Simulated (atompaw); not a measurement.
**A PAW (atompaw) potential for Hf, from input to tests**

Do these settings give a usable potential? It is generated, then checked for scattering, ghosts and hardness.

The numbers are computed with atompaw 4.2.0.5 (PBEsol, scalar-relativistic, spin-unpolarised reference atom).

## Step 1: The design

Typed settings, in words:

```
element                 : hafnium (Hf, Z = 72)
type                    : PAW
frozen core             : [Kr] 4d10
valence charge          : 26
reference configuration : 4f14 5s2 5p6 5d2 6s2 6p0
partial waves           : 5s (bound): rc 2.10 bohr; 6s (bound): rc 2.35 bohr; 5p (bound): rc 1.65 bohr; 6p (bound, empty): rc 2.35 bohr; 5d (bound): rc 2.30 bohr; 5d channel at 2.6 Ry: rc 2.30 bohr; 4f (bound): rc 1.00 bohr; 4f channel at -0.9 Ry: rc 1.00 bohr
local potential         : troulliermartins scheme with l = 4 at 0 Ry, radius 2.05 bohr
core correction         : smooth core density matched at 1.95 bohr
augmentation charge     : besselshape compensation charge, radius 1.90 bohr; PAW radius 2.35 bohr; waves and projectors: custom rrkj vanderbiltortho
```

## Step 2: Generating the potential

The input, Hf.input:

```
Hf 72
GGA-PBESOL scalarrelativistic loggrid 2001 logderivrange -7 5 301
6 6 5 4 0 0
6 1 0
5 2 2
0 0 0
c
c
c
c
v
v
c
c
c
v
v
c
c
v
v
3
2.35 1.90 2.05 1.95
n
n
y
2.6
n
y
-0.9
n
custom rrkj vanderbiltortho besselshape
4 0 troulliermartins
2.10
2.35
1.65
2.35
2.30
2.30
1.00
1.00
PWSCFOUT
UPFDX 0.0125d0 UPFXMIN -7.d0 UPFZMESH 72.d0
END
```

On the command line:

```bash
$ atompaw < Hf.input > Hf.log
```

What the program wrote to the file Hf (summary file):

```text
 Completed calculations for Hf (AE)

 Exchange-correlation type: GGA, Perdew-Burke-Ernzerhof modified (PBEsol)

 Radial integration grid is logarithmic 
 r0 =   9.4764859E-05 h =   6.8230699E-03   n =      2001 rmax =   8.0000000E+01

 Scalar relativistic calculation

 AEatom converged in  45 iterations
   nz     =  72.00
   delta  =       9.258494716408E-15

 All Electron Orbital energies:         
  n  l      occupancy      energy
  1  0      2.0000000E+00 -4.7967946E+03
  2  0      2.0000000E+00 -8.2036224E+02
  3  0      2.0000000E+00 -1.8690454E+02
  4  0      2.0000000E+00 -3.7631539E+01
  5  0      2.0000000E+00 -4.9274435E+00
  6  0      2.0000000E+00 -3.7712325E-01
  2  1      6.0000000E+00 -7.2037512E+02
  3  1      6.0000000E+00 -1.5703991E+02
  4  1      6.0000000E+00 -2.7833872E+01
  5  1      6.0000000E+00 -2.6157966E+00
  6  1      0.0000000E+00 -1.0069568E-01
  3  2      1.0000000E+01 -1.2169051E+02
  4  2      1.0000000E+01 -1.5178289E+01
  5  2      2.0000000E+00 -1.9950411E-01
  4  3      1.4000000E+01 -1.2391824E+00

 Total energy
   Total                    :   -30147.32390248393494

 ---
 Completed calculations for Hf (SC)

 Exchange-correlation type: GGA, Perdew-Burke-Ernzerhof modified (PBEsol)

 Radial integration grid is logarithmic 
 r0 =   9.4764859E-05 h =   6.8230699E-03   n =      2001 rmax =   8.0000000E+01

 Scalar relativistic calculation

 SCatom converged in   5 iterations
   nz     =  72.00
   delta  =       8.028711695298E-17

 Valence Electron Orbital energies:         
  n  l      occupancy      energy
   5  0      2.0000000E+00 -4.9274435E+00
   6  0      2.0000000E+00 -3.7712325E-01
   5  1      6.0000000E+00 -2.6157966E+00
   6  1      0.0000000E+00 -1.0069568E-01
   5  2      2.0000000E+00 -1.9950411E-01
   4  3      1.4000000E+01 -1.2391824E+00

 Total energy
   Total                    :   -30147.32390250333265
   Valence                  :    -1143.13353831123277

 PAW parameters: 
       lmax =            3
         rc =    2.3501058710179126     
        irc =         1484
   rc_shape =    1.9020565865157124     
    rc_vloc =    2.0503142737499269     
    rc_core =    1.9546855481360261     
   Vloc: Norm-conserving Troullier-Martins with l= 4;e=   0.0000E+00
   Projector type: RRKJ pseudization + Vanderbilt ortho.
   Bessel compensation charge shape zeroed at   1.9021E+00

 Number of basis functions     8
 No.   n  nodes  l      Energy         Cp coeff         Occ
  1    5    4    0   -0.4927444E+01  0.2737134E+00  0.2000000E+01
  2    6    5    0   -0.3771232E+00  0.4413571E+01  0.2000000E+01
  3    5    3    1   -0.2615797E+01 -0.2258724E+01  0.6000000E+01
  4    6    4    1   -0.1006957E+00 -0.5916225E+01  0.0000000E+00
  5    5    2    2   -0.1995041E+00 -0.3636173E+01  0.2000000E+01
  6  999    3    2    0.2600000E+01 -0.1516762E+00  0.0000000E+00
  7    4    0    3   -0.1239182E+01  0.7141385E+03  0.1400000E+02
  8  999    1    3   -0.9000000E+00  0.7902301E+03  0.0000000E+00

 Eigenvalues of overlap operator (in the basis of projectors):
    1        3.96114452E-02
    2        7.26945123E-02
    3        4.82168896E-01
    4        2.07290991E+00
    5        8.38145123E+00
    6        3.70085917E+01
    7        7.74394519E+01
    8        2.37502959E+05

 Orbital leakage outside PAW augmentation regions
   orb  is_core?  %out_of_sphere
   1 0    T           0.00
   2 0    T           0.00
   3 0    T           0.00
   4 0    T           0.00
   5 0    F           0.67
   6 0    F          82.77
   2 1    T          -0.00
   3 1    T           0.00
   4 1    T           0.00
   5 1    F           3.56
   6 1    F          95.90
   3 2    T           0.00
   4 2    T           0.00
   5 2    F          45.63
   4 3    F           0.34

 Summary of PAW energies
   Total valence energy     :  -1143.13353447393638
   Smooth energy            :    204.76479741723716
   One center               :  -1347.89833189117348
   Smooth kinetic           :    212.64450071094700
   Vloc energy              :     -6.15740794571030
   Smooth exch-corr         :    -29.43286261255681
   One-center xc            :   -576.59466762459897
```

Wall time 47 s (1 thread of Intel Xeon Platinum 8259CL at 2.50GHz, shared host).

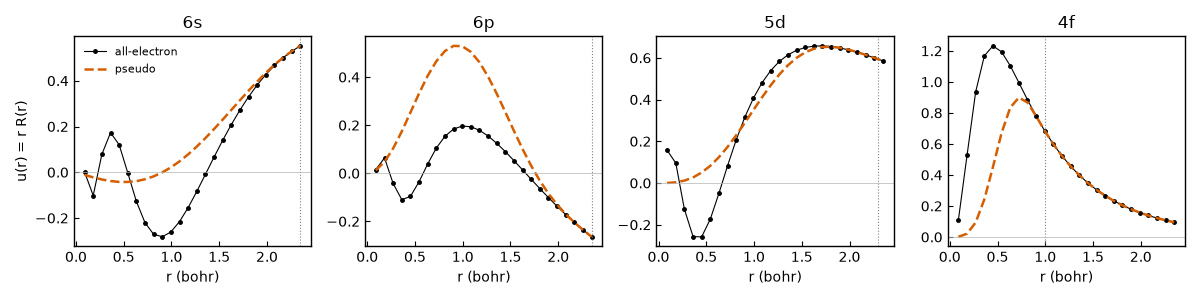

All-electron and pseudo partial waves (6s, 6p, 5d, 4f), with the matching radii dotted. The curves join 26 sampled radii, too few to resolve the innermost nodes.

## Step 3: Does it scatter like the atom?

Taken from the files of the generation run. The phase is arctan(r·u′/u) with u = r·R, unwrapped, with energies in Ry. A pole is an energy at which the radial function vanishes at the test radius. The pseudo phase is shifted by a multiple of π to meet the all-electron one at the reference energy. Levels narrower than the energy grid can be missing from the poles. The last column is the largest difference on the grid between −1 and +1 Ry.

```tsv
channel	radius (bohr)	reference (Ry)	poles AE	poles PS	window around the reference with phases within 0.05 rad (Ry)	largest difference near zero (rad)
s	2.35	-0.38	-4.82, 4.32	-4.82, 3.08	below 1.8	0.043
p	2.35	-0.10	-2.30	-2.30	below 1.7	0.004
d	2.35	-0.20	1.09	1.10	below 4.4	0.002
f	2.35	-1.24	-1.21	-1.21	the whole range	0.000
```

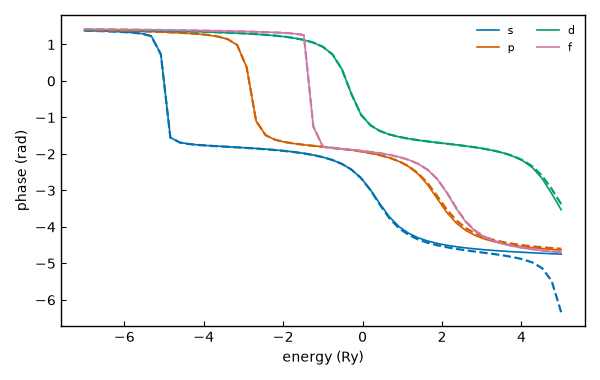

Phases by channel: all-electron solid, pseudo dashed.

## Step 4: Cutoff and ghost test in a Bessel basis

A separate test, outside the generator: the pseudo-atom's Hamiltonian at the reference potential is diagonalised in spherical Bessel functions j_l(qr) that vanish at 20 bohr, with q² up to the cutoff.

All-electron valence levels (Ry): 5s -4.9274, 6s -0.3771, 5p -2.6158, 6p -0.1007, 5d -0.1995, 4f -1.2392. The lowest levels of each channel (Ry) by cutoff; the last column sums, over occupied levels, occupation times the distance from the level at 400 Ry. A positive value at high cutoff is not a bound level.

| cutoff (Ry) | s #1 | s #2 | p #1 | p #2 | d #1 | f #1 | Σ f·Δε (mRy) |
| --- | --- | --- | --- | --- | --- | --- | --- |
| 8 | -4.8619 | -0.3768 | -2.4681 | -0.0578 | -0.1427 | 0.1039 | 19933.2 |
| 25 | -4.9273 | -0.3771 | -2.6127 | -0.1003 | -0.1993 | 0.1039 | 18820.2 |
| 50 | -4.9274 | -0.3771 | -2.6157 | -0.1007 | -0.1995 | 0.1039 | 18801.9 |
| 100 | -4.9275 | -0.3771 | -2.6158 | -0.1007 | -0.1995 | -1.1295 | 1534.0 |
| 180 | -4.9275 | -0.3771 | -2.6158 | -0.1007 | -0.1995 | -1.2370 | 29.0 |
| 230 | -4.9275 | -0.3771 | -2.6158 | -0.1007 | -0.1995 | -1.2388 | 3.9 |
| 400 | -4.9275 | -0.3771 | -2.6158 | -0.1007 | -0.1995 | -1.2391 | 0.0 |

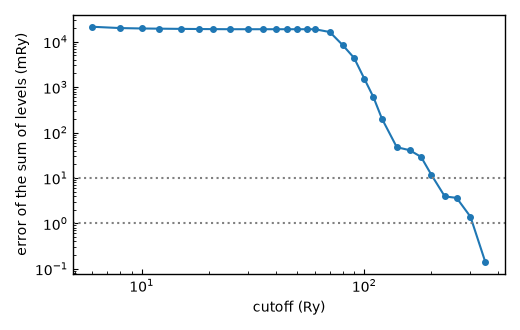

Occupation-weighted error of the valence levels against the cutoff; the dotted lines mark 10 and 1 mRy.

The sum stays within 10 mRy from 230 Ry and within 1 mRy only somewhere over 300 Ry. The sum leaves out empty levels, which can need more. Ghost test: no level below the all-electron spectrum of its channel (s, p, d, f tested).

## Step 5: Outcome

```
                                                quantity                                              value
               cutoffs for 10 and 1 mRy, occupied levels                             230 Ry and over 300 Ry
                                            bound ghosts                                         none found
largest phase difference near zero energy, channels read                                          0.043 rad
         lowest eigenvalue of the overlap (Bessel basis)                                          0.062 (d)
        share of valence orbitals outside the PAW sphere  5s 1 %, 6s 83 %, 5p 4 %, 6p 96 %, 5d 46 %, 4f 0 %
                                                UPF file                                            written
```

**Reading.** The potential is very hard: the looser tolerance needs 230 Ry. The tighter tolerance needs over 300 Ry, and converged work needs a cutoff nearer that. The slowest occupied level is 4f: taken alone it needs 200 Ry to come within 1 mRy, against 30 Ry for 5p. The Bessel-basis test finds no level below the valence levels. Near zero energy the largest phase difference among the channels read is 0.04 rad, in the s channel. These are tests on the free atom; a crystal test is still owed.
